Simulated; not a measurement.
C3H11BKN

The calculation's input:

```
crystal:
  periodic: [false, false, false]
  atoms:
    - {symbol: C, position_ang: [0.682132, 1.513550, 0.777049]}
    - {symbol: C, position_ang: [0.281563, 0.057891, 0.482409]}
    - {symbol: C, position_ang: [0.940582, -0.023101, -2.205122]}
    - {symbol: B, position_ang: [1.194185, -0.655879, -0.696288]}
    - {symbol: K, position_ang: [-1.465027, -1.680451, -1.403167]}
    - {symbol: "N", position_ang: [0.905532, -2.233453, -0.713074]}
    - {symbol: H, position_ang: [1.740316, 1.564448, 1.058176]}
    - {symbol: H, position_ang: [0.557082, 2.146005, -0.111584]}
    - {symbol: H, position_ang: [0.096655, 1.967889, 1.589006]}
    - {symbol: H, position_ang: [-0.818133, 0.075748, 0.277759]}
    - {symbol: H, position_ang: [0.372221, -0.521519, 1.418786]}
    - {symbol: H, position_ang: [2.377585, -0.457389, -0.414975]}
    - {symbol: H, position_ang: [1.443001, -0.609488, -2.992388]}
    - {symbol: H, position_ang: [-0.111425, 0.110041, -2.552636]}
    - {symbol: H, position_ang: [1.363021, 0.988287, -2.267098]}
    - {symbol: H, position_ang: [1.572908, -2.670548, -1.351036]}
    - {symbol: H, position_ang: [1.155980, -2.612453, 0.201889]}
basis:
  gaussian: {orbitals: def2-SVPD}
magnetization: {spin_polarized: false, initial_magnetization: 0}
hamiltonian: {xc: pbe0}
output: {forces: true, orbitals: {seedname: orbitals}}
```

Command:

```sh
dft run input.yaml --threads 2 --pin off --max-ram 4350MiB --events-out events.jsonl --progress --plain --runs-dir runs
```

Geometry: B3LYP/6-31G*.

All numbers below come from isolated molecule in a Gaussian basis; Kohn-Sham density functional theory, functional PBE0.

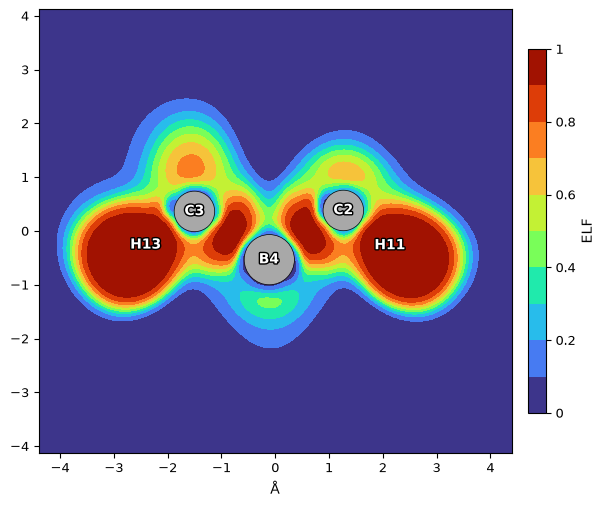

Figure 1. ELF on the plane of atoms C2, B4 and C3. Grey discs cover the atomic cores.

Q: What does the map show?

A: The section cuts through C, B and H sites.
C–B (1.65 Å): the ELF peaks at about 1 between the atoms; localised, covalent bonding.

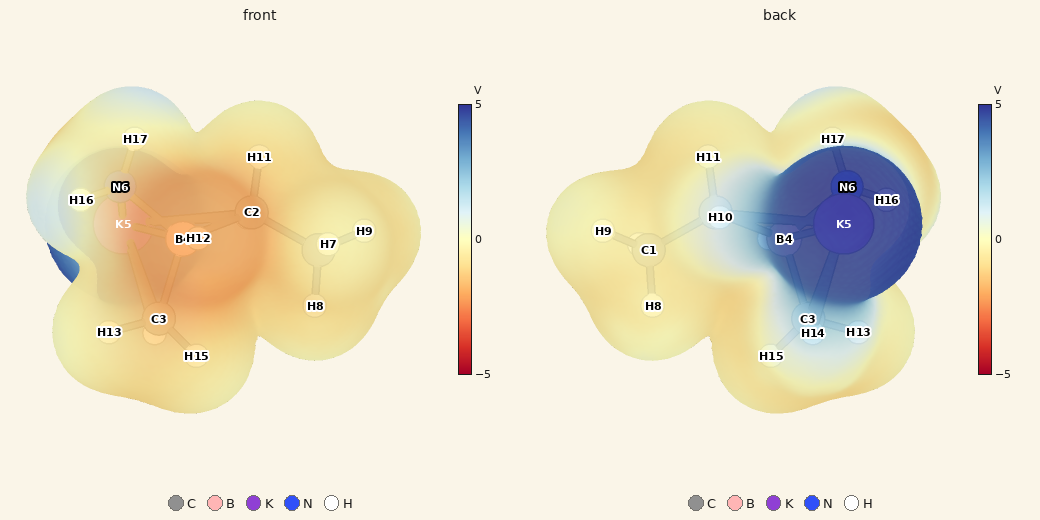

Figure 2. The electrostatic potential painted on the density surface at 0.004 e/bohr³, seen from the front and from behind; red is negative and blue positive.

Q: Where is the surface potential most negative and most positive?

A: The most negative region (about −2.1 V, or −48 kcal/mol for a unit charge) lies over H12, the most positive (about +4.8 V, or +111 kcal/mol for a unit charge) over K5.

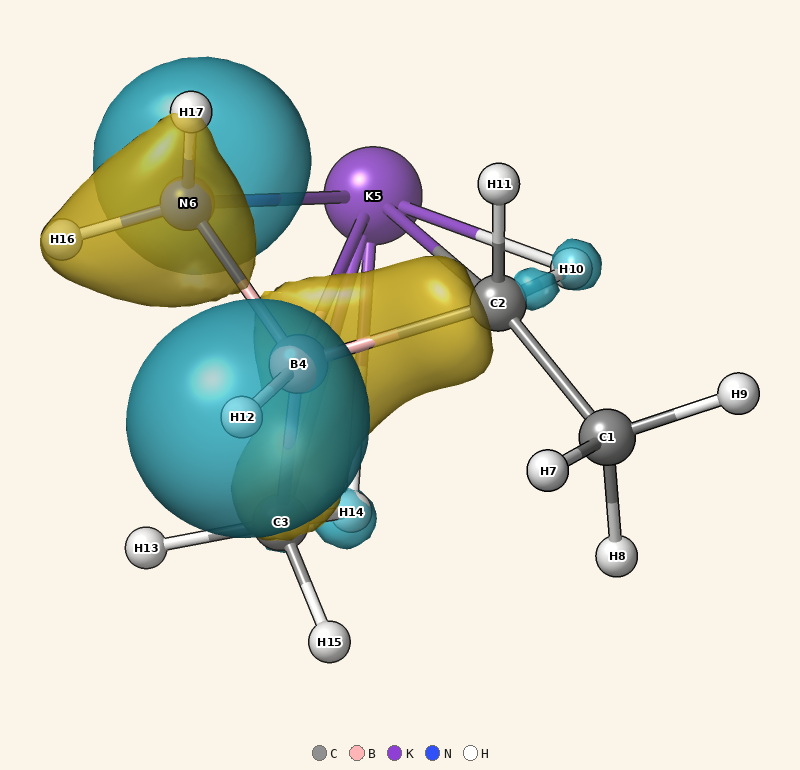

Figure 3. The HOMO at ±0.15 Å⁻³ᐟ² (yellow and cyan are the two phases), seen at a tilt.

Q: Describe this orbital and give its energy.

A: Its weight (Hirshfeld) is mainly on N6 (about 30 %), H12 (about 25 %) and B4 (about 20 %). Its energy is −5.53 eV.

The run behind this (17 atoms in its input) took 8.1 s (wall time) on 2 threads of Intel Xeon Platinum 8488C (Sapphire Rapids). The host was shared, and the program was a development build.
